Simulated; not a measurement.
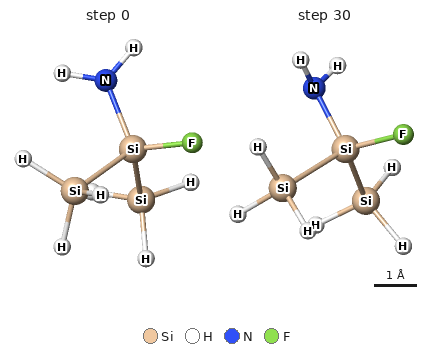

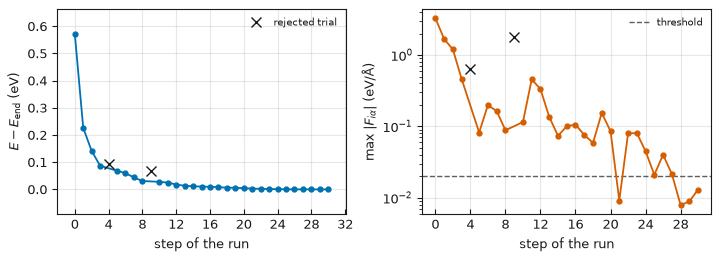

First and last geometry of a relaxation of Si3NH8F, with the history of the run. Style: ball-and-stick. Shown from a free direction.

The run prepares the start of a later molecular dynamics calculation, from a guessed geometry.

Method: RKS LDA/STO-3G. (no spin polarisation; force threshold 0.02 eV/Å; at most 40 steps)

Read the history and describe the run.

It converged. The atom that moves furthest after the best rigid fit is an H atom (1.27 Å). Largest moves by element: H 1.27 Å, N 0.31 Å, F 0.27 Å, Si 0.21 Å. Among the contacts that change: N–Si 1.820 → 1.750 Å, F–Si 1.589 → 1.654 Å, Si–Si 2.218 → 2.260 Å, H–N 1.060 → 1.045 Å. Bond angles that change, for instance: H–N–H 120.0° → 107.2°, Si–Si–Si 109.5° → 114.5°, Si–N–H 120.0° → 115.7°. Among other motions, groups turn about Si–Si by about 55°, Si–Si by about 30°. The energy falls by 0.573 eV in 28 accepted moves (30 points after the start). The largest force component goes from 3.3 to 0.013 eV/Å. The line search rejected the trial steps at points 4, 9 of the run, counted from 0. The forces were under the threshold at step 21 (counted from 0), but the run went on from there.

```tsv
step	E − E(0), eV	largest force component, eV/Å	note
0	0.0000	3.2966	
1	-0.3467	1.6800	
2	-0.4316	1.1995	
3	-0.4860	0.4622	
4	-0.4781	0.6326	rejected
5	-0.5041	0.0821	
6	-0.5133	0.1992	
7	-0.5289	0.1640	
8	-0.5420	0.0884	
9	-0.5049	1.8072	rejected
10	-0.5450	0.1151	
11	-0.5479	0.4578	
12	-0.5549	0.3325	
13	-0.5594	0.1364	
14	-0.5612	0.0739	
15	-0.5625	0.1004	
16	-0.5633	0.1063	
17	-0.5645	0.0758	
18	-0.5666	0.0589	
19	-0.5668	0.1546	
21	-0.5698	0.0092	
22	-0.5708	0.0798	
23	-0.5714	0.0808	
24	-0.5720	0.0449	
25	-0.5724	0.0211	
26	-0.5726	0.0400	
27	-0.5727	0.0216	
28	-0.5728	0.0079	
29	-0.5729	0.0089	
30	-0.5729	0.0131
```

Limits of the set-up: STO-3G is a minimal basis, so the numbers are rough.

The LDA/STO-3G relaxation behind this (13 atoms in its input) took 64 s of wall time on one thread of Arm Neoverse V2, with a peak memory of 0.13 GiB. Launch command: `dft run input.yaml --threads 1 --pin off --max-ram 2048MiB --backend cpu --events-out ev --progress --plain --runs-dir out`. The host was shared, and the program was a development build.
